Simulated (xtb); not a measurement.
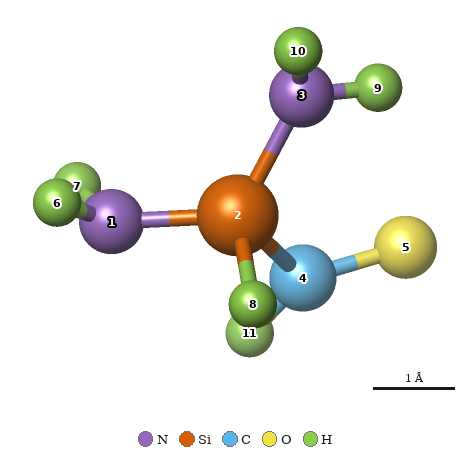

**Figure 1.** The structure as given in the input (ball-and-stick view, seen at a tilt; atoms are numbered from 1 in the order of the input).

CH$_{6}$N$_{2}$OSi: geometry relaxation (part 1 of 3)

- system: CH$_{6}$N$_{2}$OSi
- method: GFN2-xTB (xtb 6.7.1)

**Input (input.xyz)**
```
11
CH6N2OSi
N     -1.50193000     0.49002000     0.55047000
Si    -0.08906000    -0.20572000     0.34456000
N      1.37907000     0.63837000     0.61969000
C     -0.05810000    -0.78916000    -1.48107000
O      1.15557000    -0.93088000    -2.11092000
H     -1.83725000     0.79250000     1.44467000
H     -1.79543000     1.29284000    -0.05340000
H     -0.28623000    -1.54425000     1.15582000
H      2.17908000     0.38248000     0.07401000
H      1.76128000     0.88589000     1.51430000
H     -1.05961000    -0.92297000    -1.93317000
```

**File xcontrol**
```
$chrg 0
$spin 0
$end
```

Machine: 1 thread of Intel Xeon (Sapphire Rapids), 64 GiB of memory available, shared host.

Launch command:
```bash
xtb input.xyz -I xcontrol --gfn 2 --ohess crude > out.txt
```

**The program's output**
```
* xtb version 6.7.1
   ID    Z sym.   atoms
    1    7 N      1, 3
    2   14 Si     2
    3    6 C      4
    4    8 O      5
    5    1 H      6-11

           -------------------------------------------------
          |                Calculation Setup                |
           -------------------------------------------------

          program call               : xtb input.xyz -I xcontrol --gfn 2 --ohess crude
          coordinate file            : input.xyz
          omp threads                :                     1

           -------------------------------------------------
          |                 G F N 2 - x T B                 |
           -------------------------------------------------

      * Hamiltonian:
        H0-scaling (s, p, d)           1.850000    2.230000    2.230000
        zeta-weighting                 0.500000
      * Dispersion:
        s8                             2.700000
        a1                             0.520000
        a2                             5.000000
        s9                             5.000000
      * Repulsion:
        kExp                           1.500000    1.000000
        rExp                           1.000000
      * Coulomb:
        alpha                          2.000000
        third order                    shell-resolved
        anisotropic                    true
        a3                             3.000000
        a5                             4.000000
        cn-shift                       1.200000
        cn-exp                         4.000000
        max-rad                        5.000000

          ...................................................
          :                      SETUP                      :
          :.................................................:
          :  # basis functions                  32          :
          :  # atomic orbitals                  31          :
          :  # shells                           17          :
          :  # electrons                        30          :
          :  max. iterations                   250          :
          :  Hamiltonian                  GFN2-xTB          :
          :  restarted?                      false          :
          :  GBSA solvation                  false          :
          :  PC potential                    false          :
          :  electronic temp.          300.0000000     K    :
          :  accuracy                    1.0000000          :
          :  -> integral cutoff          0.2500000E+02      :
          :  -> integral neglect         0.1000000E-07      :
          :  -> SCF convergence          0.1000000E-05 Eh   :
          :  -> wf. convergence          0.1000000E-03 e    :
          :  Broyden damping             0.4000000          :
          :  net charge                          0          :
          :  unpaired electrons                  0          :
          ...................................................

 iter      E             dE          RMSdq      gap      omega  full diag
   1    -16.8879641 -0.168880E+02  0.740E+00    1.66       0.0  T
   2    -16.9176148 -0.296506E-01  0.454E+00    1.60       1.0  T
   3    -16.8941594  0.234553E-01  0.329E+00    2.26       1.0  T
   4    -16.9441131 -0.499536E-01  0.138E+00    1.81       1.0  T
   5    -16.9448780 -0.764948E-03  0.477E-01    1.84       1.0  T
   6    -16.9451323 -0.254243E-03  0.182E-01    1.87       1.0  T
   7    -16.9451761 -0.438133E-04  0.910E-02    1.86       1.0  T
   8    -16.9452016 -0.255080E-04  0.301E-02    1.87       1.0  T
   9    -16.9452040 -0.235046E-05  0.598E-03    1.87       5.0  T
  10    -16.9452039  0.101751E-07  0.286E-03    1.87      10.5  T
  11    -16.9452040 -0.221510E-07  0.803E-04    1.87      37.6  T
  12    -16.9452040 -0.144370E-08  0.543E-04    1.87      55.5  T

   *** convergence criteria satisfied after 12 iterations ***

         #    Occupation            Energy/Eh            Energy/eV
      -------------------------------------------------------------
         1        2.0000           -0.7475895             -20.3429
       ...           ...                  ...                  ...
         9        2.0000           -0.4914356             -13.3726
        10        2.0000           -0.4754464             -12.9376
        11        2.0000           -0.4702209             -12.7954
        12        2.0000           -0.4384333             -11.9304
        13        2.0000           -0.4167987             -11.3417
        14        2.0000           -0.3945990             -10.7376
        15        2.0000           -0.3709861             -10.0950 (HOMO)
        16                         -0.3021767              -8.2226 (LUMO)
        17                         -0.1436457              -3.9088
        18                         -0.1130114              -3.0752
        19                         -0.1078048              -2.9335
        20                          0.0029917               0.0814
       ...                                ...                  ...
        31                          0.9507861              25.8722
      -------------------------------------------------------------
                  HL-Gap            0.0688095 Eh            1.8724 eV
             Fermi-level           -0.3365814 Eh           -9.1588 eV

 SCC (total)                   0 d,  0 h,  0 min,  0.005 sec
 SCC setup                      ...        0 min,  0.000 sec (  1.346%)
 Dispersion                     ...        0 min,  0.000 sec (  0.817%)
 classical contributions        ...        0 min,  0.000 sec (  0.283%)
 integral evaluation            ...        0 min,  0.001 sec ( 15.036%)
 iterations                     ...        0 min,  0.003 sec ( 50.618%)
 molecular gradient             ...        0 min,  0.001 sec ( 30.235%)
 printout                       ...        0 min,  0.000 sec (  1.369%)

         :::::::::::::::::::::::::::::::::::::::::::::::::::::
         ::                     SUMMARY                     ::
         :::::::::::::::::::::::::::::::::::::::::::::::::::::
         :: total energy             -16.770301175355 Eh    ::
         :: gradient norm              0.287529602201 Eh/a0 ::
         :: HOMO-LUMO gap              1.872400452224 eV    ::
         ::.................................................::
         :: SCC energy               -16.945193111416 Eh    ::
         :: -> isotropic ES            0.058683658393 Eh    ::
         :: -> anisotropic ES          0.005686629829 Eh    ::
         :: -> anisotropic XC          0.003410302582 Eh    ::
         :: -> dispersion             -0.006196903007 Eh    ::
         :: repulsion energy           0.174891936061 Eh    ::
         :: add. restraining           0.000000000000 Eh    ::
         :: total charge              -0.000000000000 e     ::
         :::::::::::::::::::::::::::::::::::::::::::::::::::::

      -----------------------------------------------------------
     |                   =====================                   |
     |                        A N C O P T                        |
     |                   =====================                   |
     |               Approximate Normal Coordinate               |
     |                Rational Function Optimizer                |
      -----------------------------------------------------------
      -----------------------------------------------------------
     |                   =====================                   |
     |                        A N C O P T                        |
     |                   =====================                   |
     |               Approximate Normal Coordinate               |
     |                Rational Function Optimizer                |
      -----------------------------------------------------------

          ...................................................
          :                      SETUP                      :
          :.................................................:
          :   optimization level             crude          :
          :   max. optcycles                   200          :
          :   ANC micro-cycles                  20          :
          :   degrees of freedom                27          :
          :.................................................:
          :   RF solver                   davidson          :
          :   write xtbopt.log                true          :
          :   linear?                        false          :
          :   energy convergence         0.5000000E-03 Eh   :
          :   grad. convergence          0.1000000E-01 Eh/α :
          :   maxmium RF displ.          1.0000000          :
          :   Hlow (freq-cutoff)         0.1000000E-01      :
          :   Hmax (freq-cutoff)         5.0000000          :
          :   S6 in model hess.         20.0000000          :
          ...................................................

generating ANC from exact Hessian ...
Using Lindh-Hessian (1995)
 Shifting diagonal of input Hessian by    4.3287425120956636E-003
 Lowest  eigenvalues of input Hessian
    0.000000    0.000000    0.000000    0.000000    0.000000    0.000000
    0.010000    0.010714    0.012985    0.019245    0.022838    0.025663
    0.029360    0.031691    0.041027    0.047681    0.086450    0.122545
 Highest eigenvalues
    0.923071    1.334305    1.362846    1.436668    1.593954    2.204335

........................................................................
.............................. CYCLE    1 ..............................
........................................................................

 iter      E             dE          RMSdq      gap      omega  full diag
   1    -16.9452040 -0.169452E+02  0.123E-04    1.87       0.0  T
   2    -16.9452040 -0.176570E-11  0.870E-05    1.87     346.7  T
   3    -16.9452040 -0.384617E-10  0.506E-05    1.87     595.8  T
     SCC iter.                  ...        0 min,  0.001 sec
     gradient                   ...        0 min,  0.002 sec
 * total energy  :   -16.7703012 Eh     change       -0.1106024E-08 Eh
   gradient norm :     0.2875264 Eh/α   predicted     0.0000000E+00 (-100.00%)
   displ. norm   :     0.3070308 α      lambda       -0.6461199E-01
   maximum displ.:     0.1579355 α      in ANC's #16, #25, #20, ...

........................................................................
.............................. CYCLE    2 ..............................
........................................................................

 iter      E             dE          RMSdq      gap      omega  full diag
   1    -16.9912563 -0.169913E+02  0.751E-01    2.39       0.0  T
   2    -16.9922073 -0.950996E-03  0.536E-01    2.34       1.0  T
   3    -16.9922749 -0.675230E-04  0.404E-01    2.34       1.0  T
   4    -16.9921182  0.156671E-03  0.191E-01    2.31       1.0  T
   5    -16.9922984 -0.180197E-03  0.715E-02    2.34       1.0  T
   6    -16.9923043 -0.587330E-05  0.365E-02    2.33       1.0  T
   7    -16.9923047 -0.476254E-06  0.103E-02    2.33       2.9  T
   8    -16.9923051 -0.370929E-06  0.438E-03    2.33       6.9  T
   9    -16.9923051 -0.149054E-07  0.147E-03    2.33      20.5  T
  10    -16.9923051 -0.250563E-08  0.332E-04    2.33      90.8  T
  11    -16.9923051 -0.629932E-10  0.711E-05    2.33     424.1  T
     SCC iter.                  ...        0 min,  0.002 sec
     gradient                   ...        0 min,  0.001 sec
 * total energy  :   -16.8157675 Eh     change       -0.4546627E-01 Eh
   gradient norm :     0.1100926 Eh/α   predicted    -0.3535141E-01 ( -22.25%)
   displ. norm   :     0.3098518 α      lambda       -0.1803732E-01
   maximum displ.:     0.1432280 α      in ANC's #9, #2, #25, ...

........................................................................
.............................. CYCLE    3 ..............................
........................................................................

 iter      E             dE          RMSdq      gap      omega  full diag
   1    -17.0142169 -0.170142E+02  0.845E-01    2.71       0.0  T
   2    -17.0147867 -0.569753E-03  0.607E-01    2.67       1.0  T
   3    -17.0147933 -0.666616E-05  0.380E-01    2.67       1.0  T
   4    -17.0147111  0.821794E-04  0.141E-01    2.65       1.0  T
   5    -17.0148621 -0.150931E-03  0.542E-02    2.66       1.0  T
   6    -17.0148634 -0.136768E-05  0.213E-02    2.66       1.4  T
   7    -17.0148635 -0.134258E-07  0.474E-03    2.66       6.4  T
   8    -17.0148635 -0.427520E-07  0.298E-03    2.66      10.1  T
   9    -17.0148635 -0.458331E-08  0.136E-03    2.66      22.1  T
  10    -17.0148635 -0.820876E-09  0.156E-04    2.66     192.7  T
  11    -17.0148635 -0.193552E-10  0.541E-05    2.66     557.1  T
     SCC iter.                  ...        0 min,  0.002 sec
     gradient                   ...        0 min,  0.001 sec
 * total energy  :   -16.8192068 Eh     change       -0.3439315E-02 Eh
   gradient norm :     0.0851836 Eh/α   predicted    -0.9884533E-02 ( 187.40%)
   displ. norm   :     0.2624669 α      lambda       -0.7478875E-02
   maximum displ.:     0.1570432 α      in ANC's #1, #9, #4, ...

........................................................................
.............................. CYCLE    4 ..............................
........................................................................

 iter      E             dE          RMSdq      gap      omega  full diag
   1    -17.0051213 -0.170051E+02  0.858E-01    2.54       0.0  T
   2    -17.0051839 -0.625839E-04  0.576E-01    2.55       1.0  T
   3    -17.0051041  0.797667E-04  0.150E-01    2.55       1.0  T
   4    -17.0051986 -0.945307E-04  0.625E-02    2.56       1.0  T
   5    -17.0052073 -0.865688E-05  0.190E-02    2.56       1.6  T
   6    -17.0052072  0.482374E-07  0.924E-03    2.56       3.3  T
   7    -17.0052074 -0.157683E-06  0.336E-03    2.56       9.0  T
   8    -17.0052074 -0.146741E-07  0.197E-03    2.56      15.3  T
   9    -17.0052074 -0.440089E-08  0.523E-04    2.56      57.6  T
  10    -17.0052074 -0.371223E-10  0.135E-04    2.56     224.1  T
     SCC iter.                  ...        0 min,  0.002 sec
     gradient                   ...        0 min,  0.001 sec
 * total energy  :   -16.8228142 Eh     change       -0.3607474E-02 Eh
   gradient norm :     0.0137193 Eh/α   predicted    -0.3997042E-02 (  10.80%)
   displ. norm   :     0.0820323 α      lambda       -0.4855983E-03
   maximum displ.:     0.0447598 α      in ANC's #9, #4, #2, ...
```

Timing: the xtb run behind this (11 atoms in its input) took 0.3 s of wall time on one thread of Intel Xeon Platinum 8488C (Sapphire Rapids). The machine was shared with other jobs, which can slow a run.
